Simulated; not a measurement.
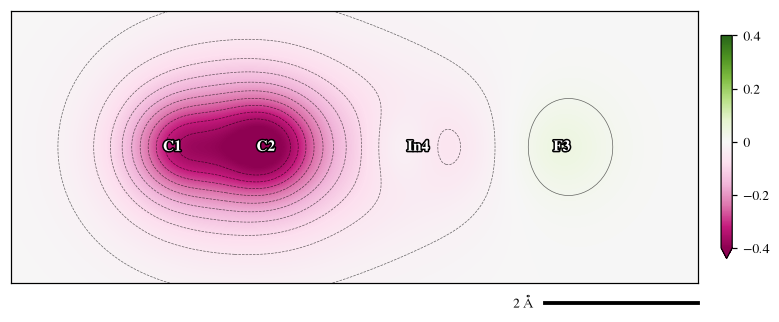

*C2FIn (SMILES [C]#[C][In+][F]) (charge +1, doublet). The HOMO (β) on a plane 0.8 Å above a plane that holds the molecular axis (values in Å⁻³ᐟ²; the overall sign is arbitrary).*

Geometry: B3LYP-D3(BJ)/def2-SVP; ⟨S²⟩ = 0.80, above the pure value of 0.75; core potentials replace the inner electrons of In.

Computed with an electronic-structure code, isolated molecule in a Gaussian basis; Kohn-Sham density functional theory, functional PBE0.

Question: What is the character of this orbital?

Answer: Its weight (Hirshfeld) is mainly on C2 (about 55 %), C1 (about 40 %) and In4 (about 10 %); it vanishes on the molecular axis (π type); π-bonding across C2–C1. It is one of a degenerate set, so its orientation is arbitrary. Its energy is −14.47 eV.

Run time: the run behind this (4 atoms in its input) took 24 s of wall time on one thread of Intel Xeon at 2.5 GHz (Skylake/Cascade Lake). The host was shared with other jobs. The program was a development build.
